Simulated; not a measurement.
**Simulated STM of Mo2NO2 MXene, 2 layers, AB**

What would an STM show on Mo2NO2 MXene, 2 layers, AB at several biases?

Calculated with an electronic-structure code; plane-wave DFT, PBE-D3(BJ), built-in PAW, in the first sound run; inputs show where later runs differ.

### 1. The starting structure

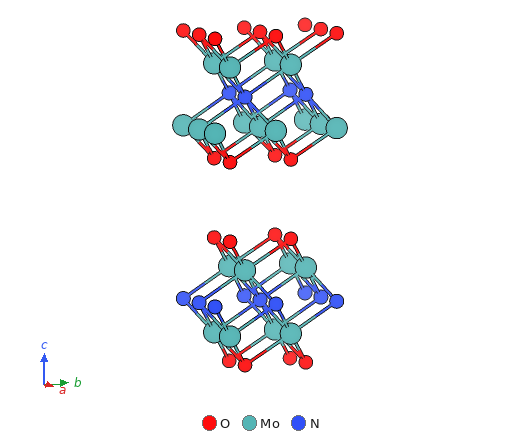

The starting structure, seen from the side, with the c axis up (oxygen red, molybdenum teal, nitrogen blue). 2×2×1 cells are drawn. Bonds to atoms that aren't drawn are left out. Some periodic images of atoms are drawn too.

The cell holds 10 atoms: 4 O, 4 Mo and 2 N. Its edges and angles: a = 2.953 Å, b = 2.953 Å, c = 55.185 Å, α = 90.0°, β = 90.0°, γ = 120.0°. Vacuum lies along c.

### 2. Relaxing the slab

The starting cell is a guess, so the in-plane lattice and the atoms are relaxed first, with the slab cut off from its images along the normal.

input.yaml reads:

```yaml
crystal:
  lattice:
    - [2.953236, 0.0, 0.0]
    - [-1.476618, 2.5575773994, 0.0]
    - [0.0, 0.0, 55.1846380234]
  atoms:
    - { symbol: O, position: [0.3333333333, 0.6666666667, 0.3905072276] }
    - { symbol: Mo, position: [0.6666666667, 0.3333333333, 0.4110000912], spin: 1.0 }
    - { symbol: "N", position: [0.0, 0.0, 0.4321158996] }
    - { symbol: Mo, position: [0.3333333333, 0.6666666667, 0.4532317081], spin: 1.0 }
    - { symbol: O, position: [0.6666666667, 0.3333333333, 0.4737245717] }
    - { symbol: O, position: [0.6666666667, 0.3333333333, 0.5262754283] }
    - { symbol: Mo, position: [0.0, 0.0, 0.5467682919], spin: 1.0 }
    - { symbol: "N", position: [0.3333333333, 0.6666666667, 0.5678841004] }
    - { symbol: Mo, position: [0.6666666667, 0.3333333333, 0.5889999088], spin: 1.0 }
    - { symbol: O, position: [0.0, 0.0, 0.6094927724] }
  periodic: [true, true, false]
magnetization:
  spin_polarized: true
kpoints:
  mp_grid: { grid: [11, 11, 1] }
hamiltonian:
  xc: pbe
  dispersion: d3bj
scf:
  occupations: { method: fermi_dirac, width: 0.05 }
  convergence: { dr2_threshold: 1.0e-09 }
relax:
  f_tol: 0.015
  max_steps: 90
  cell: {}
output:
  write_potential: true
  write_density: true
  volumetric_format: npy
```

Command:

```console
dft run input.yaml --threads 4 --pin off --max-ram 6144MiB --backend cpu --events-out ev --progress --plain --runs-dir out
```

Numbers of over 12 decimals in the logs are rounded to 6 here.

Output:

```text
Warning: relax.cell: scf.convergence.dr2_threshold = 1e-9 eV is looser than the 2.05030952505e-10 eV advised for a relaxation that steers and ends on the stress (1e-10 eV for each atom of the cell: 10, times the square of relax.cell.stress_2d_tol = 0.05 N/m over 22.1 Å (the atoms' height at the walk's start and 5 Å past either face), 2.264e-2 GPa, over a crystal's default 0.05). What an SCF threshold leaves in a stress goes as its square root, and in the free energy as the threshold itself, and one threshold admits the most on a small cell: [figures from the program's tests cut] Set scf.convergence.dr2_threshold to 2.05030952505e-10 eV or tighter. [rest of the remark cut]
Engine: dft, aarch64-unknown-linux-gnu
Pseudopotentials: kind: paw
Pseudopotential: O, paw, valence charge 6, recommended cutoff 420 eV (normal), O.paw
Pseudopotential: Mo, paw, valence charge 14, recommended cutoff 420 eV (normal), Mo.paw
Pseudopotential: N, paw, valence charge 5, recommended cutoff 420 eV (normal), N.paw
Functional definition: PBE
  parameter kappa = 0.804
  parameter beta = 0.066725
  exchange = pbe_x(kappa = kappa, mu = beta*pi^2/3)
  correlation = pbe_c(beta = beta)
Crystal: 10 atoms, lattice volume = 416.817 Å³
Basis set: ecut = 420 eV, 8009 PW (Γ), exchange–correlation on 40×40×750 points (8 copies of the dense FFT grid, shifted against one another)
Bands: 57, of which v1, the nominal top of the filled ones, is band 45 counted from 1 (44 counted from 0)
Symmetry: 12 space group operations
Space group: P-3m1 (ITA 164), of the structure as read, at distance tolerance 7.5e-5 Å
Magnetic group: BNS 164.85 (UNI 1315), of the structure as read, at distance tolerance 7.5e-5 Å
k-points: 16 of 121
Non-local potential: O, projectors of the file, l = 0: 2, l = 1: 2, l = 2: 1
Non-local potential: Mo, projectors of the file, l = 0: 3, l = 1: 2, l = 2: 2, l = 3: 1
Non-local potential: N, projectors of the file, l = 0: 2, l = 1: 2, l = 2: 1
PAW form: soft (Blöchl's): semilocal exchange-correlation on the pseudo side does not see the compensation charge
PAW one-centre angular grid: O, 110 points (default); XC on 64 Gauss nodes
PAW one-centre angular grid: Mo, 590 points (default); XC on 64 Gauss nodes
PAW one-centre angular grid: N, 110 points (default); XC on 64 Gauss nodes
Initial density: superposition of atomic densities (neutral atoms: chi_scale 0, normalization atom)
Starting moments: Σ|m| = 4 μB on 4 of 10 sites
Initial wavefunctions: pseudopotential atomic-orbital guess
Functional: x = pbe(κ = 0.804, μ = 0.219515), c = pbe(β = 0.066725)
SCF iter   1: F=—  HF=-22877.450604 eV  |F-HF|=—  |Δ(HF+E_count)|=         —  Δρ=5.65e-2 (↑5.65e-2 ↓5.12e-2)  dr2=5.61e1  dr2_m=1.68e-1  M=2.352 μB ∫|m|=2.435 μB  β_m=0.30  ethr=3.10e-3  ⟨swp⟩=14.3  Hψ=12585  notcnv=0  defer=6
Mixer restart at iter 1: flushing history
preconditioner: auto → LDOS  [metal: Δε(μ)=0.031 eV  Ē_g=11.595 eV  σ=0.050 eV  W_gap=0.15  n_scr=36 (ndim 8)  ℏωp=13.9 eV  f_vac=0.727  D(μ)=5.84/eV (n_scr^D=26)]
spin=Collinear: LDOS preconditioning applied to the charge; magnetization (m = ρ↑ − ρ↓) channel mixes plain (no charge-response kernel on spin).
SCF iter   2: F=—  HF=-22868.325071 eV  |F-HF|=—  |Δ(HF+E_count)|=    9.13e0  Δρ=3.43e-2 (↑3.43e-2 ↓3.10e-2)  dr2=2.18e1  dr2_m=8.33e-2  M=2.238 μB ∫|m|=2.344 μB  β_m=0.53  ethr=3.10e-3  ⟨swp⟩=4.9  Hψ=5601  notcnv=0  defer=69
SCF iter   3: F=—  HF=-22863.572628 eV  |F-HF|=—  |Δ(HF+E_count)|=    4.75e0  Δρ=5.81e-3 (↑5.65e-3 ↓5.81e-3)  dr2=4.01e-1  dr2_m=8.97e-3  M=1.939 μB ∫|m|=2.040 μB  β_m=0.61  ethr=3.10e-3  ⟨swp⟩=4.9  Hψ=5950  notcnv=0  defer=65
SCF iter   4: F=—  HF=-22863.609943 eV  |F-HF|=—  |Δ(HF+E_count)|=   3.73e-2  Δρ=2.05e-3 (↑2.05e-3 ↓1.72e-3)  dr2=1.64e-2  dr2_m=6.25e-3  M=1.760 μB ∫|m|=1.838 μB  β_m=0.68  ethr=4.46e-4  ⟨swp⟩=4.2  Hψ=4416  notcnv=0  defer=56
SCF iter   5: F=—  HF=-22863.682387 eV  |F-HF|=—  |Δ(HF+E_count)|=         —  Δρ=3.88e-3 (↑3.88e-3 ↓3.85e-3)  dr2=2.05e-3  dr2_m=5.66e-2  M=0.991 μB ∫|m|=1.047 μB  β_m=0.68  ethr=1.83e-5  ⟨swp⟩=3.8  Hψ=4848  notcnv=0  defer=56
SCF iter   6: F=—  HF=-22863.683232 eV  |F-HF|=—  |Δ(HF+E_count)|=   8.45e-4  Δρ=2.54e-3 (↑2.40e-3 ↓2.54e-3)  dr2=3.67e-4  dr2_m=2.32e-2  M=0.717 μB ∫|m|=0.754 μB  β_m=0.59  ethr=2.27e-6  ⟨swp⟩=3.7  Hψ=4600  notcnv=0  defer=56
SCF iter   7: F=—  HF=-22863.686172 eV  |F-HF|=—  |Δ(HF+E_count)|=   2.94e-3  Δρ=1.04e-3 (↑1.04e-3 ↓1.02e-3)  dr2=3.25e-4  dr2_m=4.01e-3  M=0.347 μB ∫|m|=0.362 μB  β_m=0.79  ethr=4.07e-7  ⟨swp⟩=5.5  Hψ=6631  notcnv=0  defer=56
SCF iter   8: F=—  HF=-22863.687121 eV  |F-HF|=—  |Δ(HF+E_count)|=   9.49e-4  Δρ=2.67e-4 (↑2.57e-4 ↓2.67e-4)  dr2=7.21e-5  dr2_m=2.50e-4  M=0.095 μB ∫|m|=0.101 μB  β_m=0.89  ethr=3.61e-7  ⟨swp⟩=4.3  Hψ=5098  notcnv=0  defer=56
SCF iter   9: F=—  HF=-22863.687375 eV  |F-HF|=—  |Δ(HF+E_count)|=   2.54e-4  Δρ=8.15e-5 (↑8.15e-5 ↓7.50e-5)  dr2=3.69e-5  dr2_m=1.53e-5  M=0.015 μB ∫|m|=0.018 μB  β_m=0.95  ethr=8.01e-8  ⟨swp⟩=4.6  Hψ=5429  notcnv=0  defer=56
SCF iter  10: F=—  HF=-22863.687389 eV  |F-HF|=—  |Δ(HF+E_count)|=   1.37e-5  Δρ=1.74e-5 (↑1.74e-5 ↓1.55e-5)  dr2=2.69e-6  dr2_m=2.92e-7  M=0.001 μB ∫|m|=0.002 μB  β_m=0.89  ethr=4.10e-8  ⟨swp⟩=3.1  Hψ=4185  notcnv=0  defer=56
SCF iter  11: F=—  HF=-22863.687389 eV  |F-HF|=—  |Δ(HF+E_count)|=   5.32e-7  Δρ=4.33e-6 (↑4.33e-6 ↓4.14e-6)  dr2=3.57e-8  dr2_m=5.84e-8  M=0.001 μB ∫|m|=0.001 μB  β_m=0.94  ethr=2.99e-9  ⟨swp⟩=3.5  Hψ=4504  notcnv=0  defer=56
SCF iter  12: F=—  HF=-22863.687389 eV  |F-HF|=—  |Δ(HF+E_count)|=   2.13e-7  Δρ=9.46e-7 (↑9.46e-7 ↓9.13e-7)  dr2=5.63e-9  dr2_m=1.27e-9  M=-0.000 μB ∫|m|=0.000 μB  β_m=0.90  ethr=3.96e-11  ⟨swp⟩=4.6  Hψ=5594  notcnv=0  defer=56
SCF iter  13: F=—  HF=-22863.687389 eV  |F-HF|=—  |Δ(HF+E_count)|=   1.13e-8  Δρ=2.99e-7 (↑2.90e-7 ↓2.99e-7)  dr2=6.55e-10  dr2_m=1.61e-10  M=0.000 μB ∫|m|=0.000 μB  β_m=0.90  ethr=6.26e-12  ⟨swp⟩=3.4  Hψ=4433  notcnv=0  defer=56
SCF iter  14: F=-22863.687389 eV  HF=-22863.687389 eV  |F-HF|=1.51e-9  |Δ(HF+E_count)|=   1.27e-9  Δρ=1.04e-7 (↑1.04e-7 ↓9.47e-8)  dr2=8.48e-11  dr2_m=1.63e-11  M=0.000 μB ∫|m|=0.000 μB  ethr=1.00e-12  ⟨swp⟩=9.6  Hψ=16092  notcnv=0
[...]
relax step  10: F+E_penalty+E_count = -22864.94577541 eV  Δ(F+E_penalty+E_count) = +1.781e-4 eV  max|allowed force component| = 1.610e-3 eV/Å  Δτ_max = 0.0017 Å  P = +0.001 N/m  Ω = 471.849 Å³  energy of the carried Pulay correction = -2.517e-3 eV  fix = [c, alpha, beta]  reactions: c +0.000 N/m  (7 SCF iters, accepted)
iter 1 solved again at ethr=2.39e-7 eV; its pass at ethr=3.10e-3 eV (dr2=2.15e-4 eV) is discarded
SCF iter   1: F=—  HF=-22864.947634 eV  |F-HF|=—  |Δ(HF+E_count)|=         —  Δρ=2.41e-5 (↑2.41e-5 ↓2.41e-5)  dr2=6.51e-7  dr2_m=4.63e-11  M=-0.000 μB ∫|m|=0.000 μB  β_m=0.65  ethr=2.39e-7  ⟨swp⟩=7.5  Hψ=23286  notcnv=0
preconditioner: auto → LDOS  [metal: Δε(μ)=0.060 eV  Ē_g=9.499 eV  σ=0.050 eV  W_gap=0.29  n_scr=32 (ndim 8)  ℏωp=13.0 eV  f_vac=0.751  D(μ)=5.43/eV (n_scr^D=24)]
spin=Collinear: LDOS preconditioning applied to the charge; magnetization (m = ρ↑ − ρ↓) channel mixes plain (no charge-response kernel on spin).
SCF iter   2: F=—  HF=-22864.948002 eV  |F-HF|=—  |Δ(HF+E_count)|=   3.68e-4  Δρ=8.34e-6 (↑8.34e-6 ↓8.34e-6)  dr2=1.04e-7  dr2_m=2.13e-11  M=-0.000 μB ∫|m|=0.000 μB  β_m=0.55  ethr=7.23e-10  ⟨swp⟩=4.8  Hψ=5771  notcnv=0
SCF iter   3: F=—  HF=-22864.948168 eV  |F-HF|=—  |Δ(HF+E_count)|=   1.66e-4  Δρ=3.71e-6 (↑3.71e-6 ↓3.71e-6)  dr2=1.36e-8  dr2_m=1.25e-11  M=-0.000 μB ∫|m|=0.000 μB  β_m=0.73  ethr=1.16e-10  ⟨swp⟩=3.9  Hψ=3825  notcnv=0
SCF iter   4: F=—  HF=-22864.948243 eV  |F-HF|=—  |Δ(HF+E_count)|=   7.57e-5  Δρ=1.81e-7 (↑1.81e-7 ↓1.76e-7)  dr2=3.58e-10  dr2_m=2.06e-12  M=-0.000 μB ∫|m|=0.000 μB  β_m=0.72  ethr=1.52e-11  ⟨swp⟩=4.8  Hψ=5196  notcnv=0
SCF iter   5: F=-22864.948244 eV  HF=-22864.948244 eV  |F-HF|=1.29e-7  |Δ(HF+E_count)|=   2.81e-7  Δρ=5.98e-8 (↑5.98e-8 ↓5.75e-8)  dr2=3.52e-11  dr2_m=6.78e-13  M=-0.000 μB ∫|m|=0.000 μB  ethr=1.00e-12  ⟨swp⟩=16.4  Hψ=16592  notcnv=0
the starting moments were not kept: the SCF closed with an absolute magnetisation of 4.9e-6 μB, where they sum to 4 μB in size (4 sites). That is at most 0.1 of that sum. Measured as dr2_m measures the in/out step, that magnetisation stands 2.7e-12 eV from none, at or under the dr2_threshold of 1.0e-9 eV: it is no larger than a step whose dr2_m would equal this threshold.
SCF 11 converged in 5 iterations: F = -22864.948244 eV  dr2 = 3.52e-11
relax step  11: F+E_penalty+E_count = -22864.94824378 eV  Δ(F+E_penalty+E_count) = -2.468e-3 eV  max|allowed force component| = 1.608e-3 eV/Å  Δτ_max = 0.0000 Å  P = +0.017 N/m  Ω = 471.849 Å³  fix = [c, alpha, beta]  reactions: c +0.000 N/m  stress off target by 1.68e-2 N/m on what of the cell is left free  SCF on the basis re-selected at this cell (its energy is not comparable with the rows above)  (5 SCF iters)
basis re-selected at this cell: Δ(F+E_penalty+E_count) = -2.468e-3 eV, ΔP = +0.015 N/m vs the last step (what re-selecting the basis moved, of the pressure what is left beyond the Pulay correction that the steps carried, after the strain that the cell walked since its last selection, with what the two solves' SCF thresholds leave and, on support functions, any second-order correction that the steps lacked; it is no m [...]
WARN: The output density's exchange-correlation potential varies sharply where the density is thin. Do not read a vacuum level from v_tot or v_xc, or from such a field of the output density. On a cell that repeats whose density bears no net charge and no dipole along the vacuum's axis use v_es (v_loc + v_h of the components); under efield.dipole_correction with no amplitude use v_es + v_field, which holds any externa [...]
SCF converged after 5 iterations
Magnetization: -0.0000 μB (45.0000 up, 45.0000 down)
Absolute magnetization: 0.0000 μB (∫|ρ↑−ρ↓|, with the PAW one-centre terms)
Spin contamination: 0.0000 ħ² per cell (⟨S²⟩ above its minimum at these occupations)
Per-site moments (μB) at R_I (Å): [(2.9205574847047823e-8, 0.862480), (-8.404162310311988e-7, 0.862480), (-1.5617418860700387e-7, 0.863175), (-5.66725003335026e-7, 0.861431), (2.6684118753144256e-8, 0.861431), (2.6684118750845686e-8, 0.861431), (-5.667250034529922e-7, 0.861431), (-1.561741885943522e-7, 0.863175), (-8.404162311761041e-7, 0.862480), (2.9205574772229165e-8, 0.862480)]
Free energy (F): -22864.948244 eV
Harris-Foulkes:  -22864.948244 eV  (|F-HF|=1.29e-7)
Internal energy: -22864.901841 eV  (E = F + TS)
E sigma→0 (E₀):  -22864.925042 eV
Entropy (-TS):   -0.046403 eV (-4.640 meV/atom)
Fermi energy:    -6.108573 eV
--- Per-component energies (eV) ---
  E_band       = -2344.273080
  E_kinetic    = 2731.054366
  E_local      = -813994.940245  (includes V_loc(G=0)·N_el)
  E_nonlocal   = 851.691236
  E_hartree    = 405133.332557
  E_xc         = -1149.387485
  E_vxc        = -1445.818501  (∫ρ·V_xc dr)
  E_paw        = -13689.260158  (= ΣΔE_a)
  E_vpaw       = -752.934873  (= ΣTr[D̂ρ^β])
  E_aug_tail   = 0.010025  (compensation charges beyond the density's cutoff)
  E_ewald      = 397255.229443
  E_disp       = -2.631580  (pairwise vdW)
  E_smearing   = -0.046403  (= −TS)
  E_closure    = -0.000000  (closes the sum)
  Σ components = -22864.948244   (vs F -22864.948244, Δ=0.00e0)
--- Forces (eV/Å), atoms counted from 1 ---
  atom   1  O     -0.00000000     0.00000000     0.00055533
  atom   2  Mo     0.00000000     0.00000000     0.00018080
  atom   3  N      0.00000000     0.00000000    -0.00160792
  atom   4  Mo     0.00000000    -0.00000000     0.00042704
  atom   5  O     -0.00000000    -0.00000000     0.00029579
  atom   6  O     -0.00000000     0.00000000    -0.00029579
  atom   7  Mo     0.00000000     0.00000000    -0.00042704
  atom   8  N      0.00000000    -0.00000000     0.00160792
  atom   9  Mo     0.00000000    -0.00000000    -0.00018080
  atom  10  O     -0.00000000    -0.00000000    -0.00055533
  max |Σ_I F_I| component: 3.70e-17 eV/Å
--- 2D stress c σ (N/m, compression-positive) ---
        0.016849      -0.000000      -0.000000
       -0.000000       0.016849      -0.000000
       -0.000000      -0.000000       0.000000
  P = ½ c Tr σ = 0.0168 N/m
--- Band table (eV; the first three rows and the last of 32) ---
  k-point 0 ↑: bands = [... 41 lower, -8.6030, -8.6026, -8.6026, -6.4547, -6.4098, -5.3792, -5.3792, -5.3770, ... 8 higher]
  k-point 1 ↑: bands = [... 41 lower, -8.0740, -8.0169, -8.0065, -6.6311, -6.5990, -5.3075, -5.3043, -5.1331, ... 8 higher]
  k-point 2 ↑: bands = [... 41 lower, -7.8195, -7.3806, -7.3697, -6.4938, -6.4538, -5.0072, -5.0046, -4.8900, ... 8 higher]
  k-point 15 ↓: bands = [... 41 lower, -7.1408, -6.8579, -6.8183, -6.6691, -6.6360, -4.7013, -4.6658, -4.4968, ... 8 higher]
  the weakly bound empty levels are not read free of the cell's end (no_gap_told)
--- Relaxed structure (9 steps of the walk, 9 accepted, 2 SCFs on fresh bases) ---
  F+E_penalty+E_count = -22864.94824378 eV   max|allowed force component| = 1.608e-3 eV/Å   (the final SCF, on the basis selected at the relaxed cell)
  cell:  # Å, volume = 471.8488 Å³
    - [3.142151, 0, 0]
    - [-1.571075, 2.721182, 0]
    - [0, 0, 55.1846380234]
  atoms:
    - { symbol: O, position: [0.333333, 0.666667, 0.398216] }
    - { symbol: Mo, position: [0.666667, 0.333333, 0.417054] }
    - { symbol: N, position: [1.388133849521874e-17, 1.1102230246484041e-17, 0.435953] }
    - { symbol: Mo, position: [0.333333, 0.666667, 0.454863] }
    - { symbol: O, position: [0.666667, 0.333333, 0.473608] }
    - { symbol: O, position: [0.666667, 0.333333, 0.526392] }
    - { symbol: Mo, position: [2.53718759108931e-18, 1.1102230246491232e-17, 0.545137] }
    - { symbol: N, position: [0.333333, 0.666667, 0.564047] }
    - { symbol: Mo, position: [0.666667, 0.333333, 0.582946] }
    - { symbol: O, position: [-1.007186716063389e-17, 1.1102230246491414e-17, 0.601784] }
```

The job ended after 4.5 min (4 threads of Arm Neoverse V1, shared host; peak memory 1.5 GiB; 17 min of CPU time).

Step by step:

| step | energy less that of the first step (eV) | largest force component (eV/Å) | volume (Å³) |
| --- | --- | --- | --- |
| 1 | 0.0000 | 0.8345 | 416.82 |
| 2 | -0.6341 | 1.3019 | 449.54 |
| 3 | -0.9413 | 0.7439 | 487.26 |
| 4 | -1.1245 | 0.4018 | 470.72 |
| 5 | -1.1509 | 0.1224 | 469.21 |
| 6 | -1.1524 | 0.0042 | 468.96 |
| 7 | -1.1523 | 0.0008 | 469.08 |
| 8* | -1.2575 | 0.0020 | 469.08 |
| 9 | -1.2586 | 0.0046 | 471.63 |
| 10 | -1.2584 | 0.0016 | 471.85 |
| 11* | -1.2609 | 0.0016 | 471.85 |

Relaxation steps marked * repeat the geometry before them on a plane-wave basis chosen anew for their cell, so energy and pressure can jump there.

The run keeps the 12 symmetry operations that it works with, so distortions that break them were not tested.

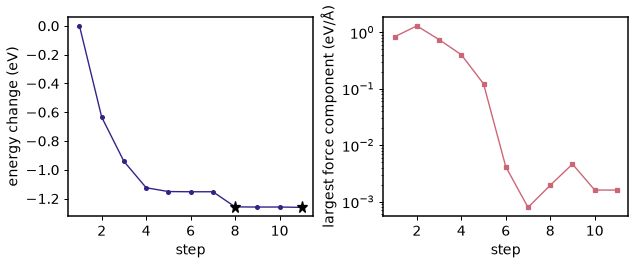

Energy and largest force along the relaxation. Stars mark steps on a basis chosen anew.

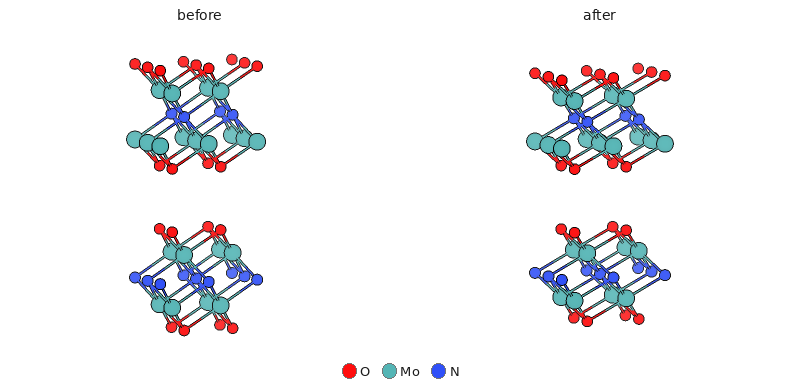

The structure before and after the relaxation, drawn at the same scale. Bonds to atoms that aren't drawn are left out.

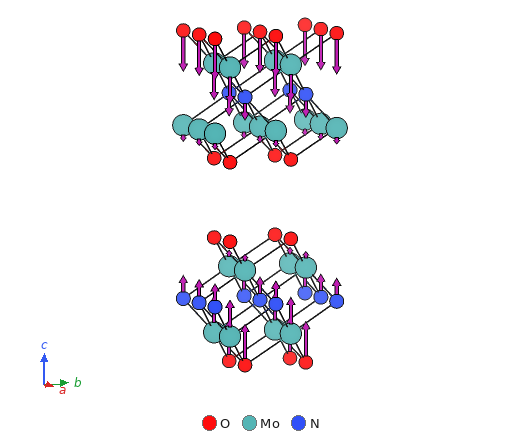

Displacements in the relaxation, exaggerated, measured against the changing cell; the longest in the cell stands for 0.43 Å. Bonds to atoms that aren't drawn are left out. 2×2×1 cells are drawn. Some periodic images of atoms are drawn too.

| cell as run | before | after | change |
| --- | --- | --- | --- |
| a (Å) | 2.953 | 3.142 | +6.4 % |
| b (Å) | 2.953 | 3.142 | +6.4 % |

The atoms that moved most (Å, along periodic axes as changes of fractional coordinates times the final cell, across vacuum about the mean position):

| atom | dx | dy | dz | length |
| --- | --- | --- | --- | --- |
| O1 | 0.000 | 0.000 | 0.425 | 0.425 |
| O10 | 0.000 | 0.000 | -0.425 | 0.425 |
| Mo9 | 0.000 | 0.000 | -0.334 | 0.334 |
| Mo2 | 0.000 | 0.000 | 0.334 | 0.334 |
| N3 | 0.000 | 0.000 | 0.212 | 0.212 |
| N8 | 0.000 | 0.000 | -0.212 | 0.212 |
| Mo4 | 0.000 | 0.000 | 0.090 | 0.090 |
| Mo7 | 0.000 | 0.000 | -0.090 | 0.090 |

The relaxed structure:

```cif
data_structure
_symmetry_space_group_name_H-M 'P 1'
_symmetry_Int_Tables_number 1
_cell_length_a 3.1422
_cell_length_b 3.1422
_cell_length_c 55.1846
_cell_angle_alpha 90.000
_cell_angle_beta 90.000
_cell_angle_gamma 120.000
_cell_volume 471.85
loop_
_atom_site_label
_atom_site_type_symbol
_atom_site_fract_x
_atom_site_fract_y
_atom_site_fract_z
_atom_site_occupancy
O1 O 0.33333 0.66667 0.39822 1
Mo2 Mo 0.66667 0.33333 0.41705 1
N3 N 0.00000 0.00000 0.43595 1
Mo4 Mo 0.33333 0.66667 0.45486 1
O5 O 0.66667 0.33333 0.47361 1
O6 O 0.66667 0.33333 0.52639 1
Mo7 Mo 0.00000 0.00000 0.54514 1
N8 N 0.33333 0.66667 0.56405 1
Mo9 Mo 0.66667 0.33333 0.58295 1
O10 O 0.00000 0.00000 0.60178 1
```

This step gave:

- energy at zero smearing: -22864.9250 eV

The lattice constant a goes from 2.953 to 3.142 Å.

[end of part 1 of 3]

[Logs are printed without paths, hosts, clocks, repeated set-up lines and the standing remarks that a program may print on its own settings, such as how far it seeks lower states.]

[Hosts, paths, dates, database ids (printed as entryN), source tags and the programs' standing remarks are cut or masked in the printed files.]
